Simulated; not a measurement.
# Pb/HfS₂/Pb, plane by plane

A film of HfS₂ between Pb on both sides, with empty space beyond the electrodes. The picture shows the structure after relaxing the atoms with PBE with D3(BJ) dispersion.

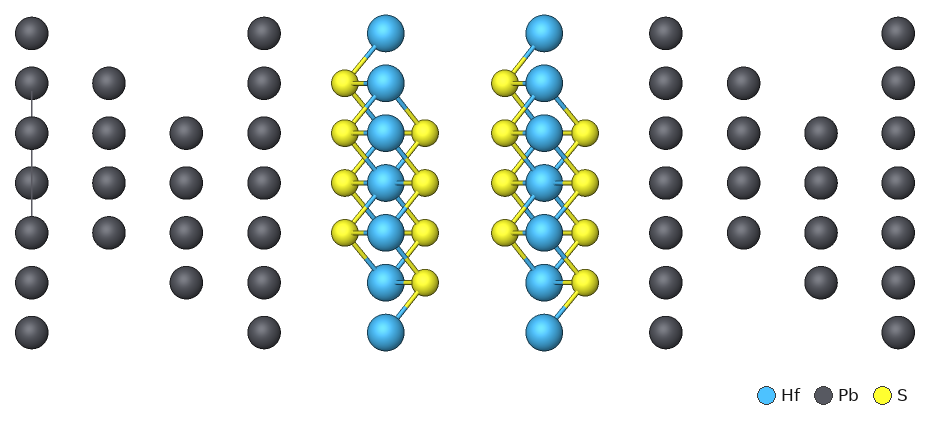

Left to right the picture shows four planes of Pb, six planes that each hold Hf or S, and four planes of Pb. From its first to its last plane the HfS₂ film measures 8.75 Å. On both sides the electrode's nearest plane stands 2.94 Å away. To share one net in the plane, the materials are stretched (+) or compressed (−) along the interface: Pb by +2.1 %.

| plane | atoms | distance to the next (Å) |
| --- | --- | --- |
| 1 | 1 Pb | 2.81 |
| 2 | 1 Pb | 2.82 |
| 3 | 1 Pb | 2.83 |
| 4 | 1 Pb | 2.94 |
| 5 | 1 S | 1.49 |
| 6 | 1 Hf | 1.43 |
| 7 | 1 S | 2.91 |
| 8 | 1 S | 1.43 |
| 9 | 1 Hf | 1.49 |
| 10 | 1 S | 2.94 |
| 11 | 1 Pb | 2.83 |
| 12 | 1 Pb | 2.82 |
| 13 | 1 Pb | 2.81 |
| 14 | 1 Pb |  |

Cost of the run (relaxation of atoms, PBE+D3(BJ), HfPb4S2, 14 atoms, k-mesh 8×8×1, cutoff 420 eV): 84 s of wall time on 4 threads of Arm Neoverse N1, shared host.
